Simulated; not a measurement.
# Ionisation energy of HfSi₂N₄ monolayer

HfSi₂N₄ monolayer between vacuum on both sides (PBE-D3(BJ), 18 × 18 k-points in the plane). The curve is the electrostatic potential energy of an electron, averaged over planes parallel to the surface; zero is the valence edge.

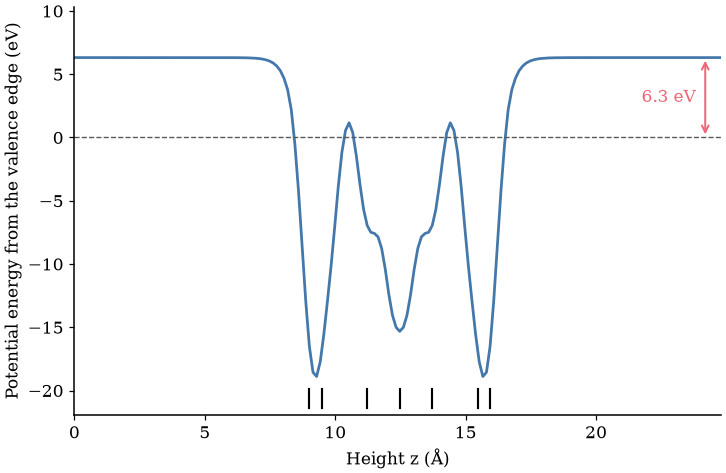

Away from the layers the potential is flat, and its height above the valence edge is the ionisation energy: 6.3 eV on both faces. The ticks at the foot mark the seven atomic layers, 6.9 Å from the first to the last. Near the atoms the curve depends on how their cores are smoothed; only its flat parts count here. PBE puts the valence edge too high as a rule, so measured ionisation energies tend to be larger. The sheet is a model: the run doesn't tell whether it can be made.

Unless a measurement is named, the values are calculated.

The run (SCF, bands and DOS, PBE-D3(BJ), HfSi2N4, 7 atoms, k-mesh 18×18×1, cutoff 420 eV) took 18 s on 2 threads of Intel Xeon Platinum 8488C (Sapphire Rapids), shared host.
